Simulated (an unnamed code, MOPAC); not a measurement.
# A small benchmark: atomisation enthalpy at 298 K

8 molecules holding Si, Ge, B, Al, Ga, P or As; the atomisation enthalpy at 298 K in kJ/mol, computed less measured. Shapes, held fixed at every level: PBE0-D4/def2-TZVP. Thermal terms are harmonic and unscaled (PBE0-D4/def2-TZVP); the spin-orbit lowering of the free atoms is taken from their spectra. Programs: unnamed code, MOPAC 23.2.5. Measured values: CRC Handbook of Chemistry and Physics, NIST-JANAF tables.

Levels: A = PM3; B = HF/def2-SVP; C = r2SCAN-D4/def2-TZVPP; D = wB97X-V/def2-TZVPP; E = B2PLYP/def2-TZVPP.

```csv
molecule,from tabulated heats,A,B,C,D,E
AsH3 (arsine),890,+13,-313,-11,+9,-17
BBrCl2 (bromodichloroborane),1262,-74,-306,+39,+3,-21
B(OH)O (oxoborinic acid),1847,+4,-559,-2,-26,-20
SiCl4 (silicon tetrachloride),1598,-9,-473,+20,+8,-57
SiH3Cl (chlorosilane),1367,-27,-336,-3,+10,-22
SiH3I (SMILES [SiH3]I),1213,-19,-320,+3,+14,-16
Si(CH3)F3 (methyltrifluorosilane),3292,+25,-851,+36,+30,-2
SiH3(SiH3) (disilane),2128,+4,-499,+12,+41,-14
```

Sum up the errors.


```tsv
level	kind	mean error	mean absolute error	worst case
PM3	semi-empirical	-10.4	21.9	BBrCl2
HF/def2-SVP	Hartree–Fock	-457.1	457.1	Si(CH3)F3
r2SCAN-D4/def2-TZVPP	meta-GGA	+11.8	15.8	BBrCl2
wB97X-V/def2-TZVPP	range-separated hybrid	+11.1	17.6	SiH3(SiH3)
B2PLYP/def2-TZVPP	double hybrid	-21.1	21.1	SiCl4
```

On this set r2SCAN-D4/def2-TZVPP has the smallest mean absolute error and HF/def2-SVP the largest. HF/def2-SVP is too low in 8 of 8; wB97X-V/def2-TZVPP is too high in 7 of 8; B2PLYP/def2-TZVPP is too low in 8 of 8. The heats of SiH3Cl come from older tables and can be uncertain by 10 kJ/mol or more. The molecules' own spin-orbit binding is left out, so errors for heavy halides read too negative. Heats of the atoms come from ATcT where it has them, that of boron, 570 kJ/mol, from recent work. The levels differ in basis as well as in method. With so many references in doubt the order of the levels isn't settled. The tabulated values of BBrCl2, B(OH)O, SiH3I, Si(CH3)F3, SiH3(SiH3) are in doubt (older tables, estimates, or at odds with other calculations) and kept here. Over the 3 molecules whose values aren't doubted the mean absolute errors are A 16.3; B 374.0; C 11.3; D 9.0; E 32.0. The smallest two are near a tie. For HF/def2-SVP the error tends to grow with the atomisation enthalpy. Hartree–Fock lacks correlation and underbinds. NDDO methods were fitted to heats of formation, often of these very molecules. For atoms past krypton def2 sets carry core potentials with scalar relativity. Relativity is left out for As, Br. Outer-core shells of As, Br, I are correlated, in sets that cover them unevenly. The set is small.

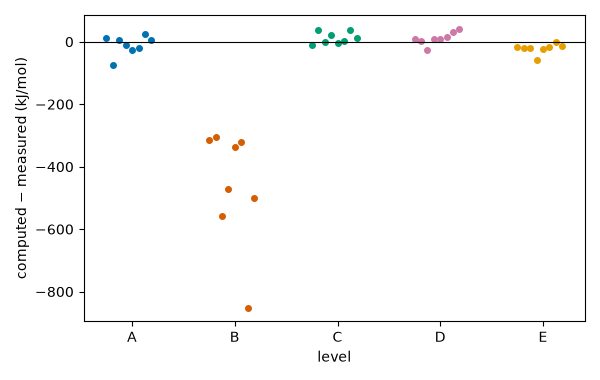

Errors of each level, one point a molecule.

Timing: runs behind this (inputs of 4 to 8 atoms) took, on various AMD EPYC, Arm Neoverse and Intel Xeon processors (where recorded), for example: r2SCAN-D4/def2-TZVPP single point in the unnamed code (8 runs), 0.65 to 8 s each on 2 threads; wB97X-V/def2-TZVPP single point in the unnamed code (8 runs), 0.8 to 8.5 s each on 2 threads; PBE0-D4/def2-TZVP vibrational analysis in the unnamed code (8 runs), 4.7 to 97 s each on 2 threads. The times give a sense of scale, and aren't a controlled comparison. Some hosts were shared, so the times are rough. The unnamed code was a development build.
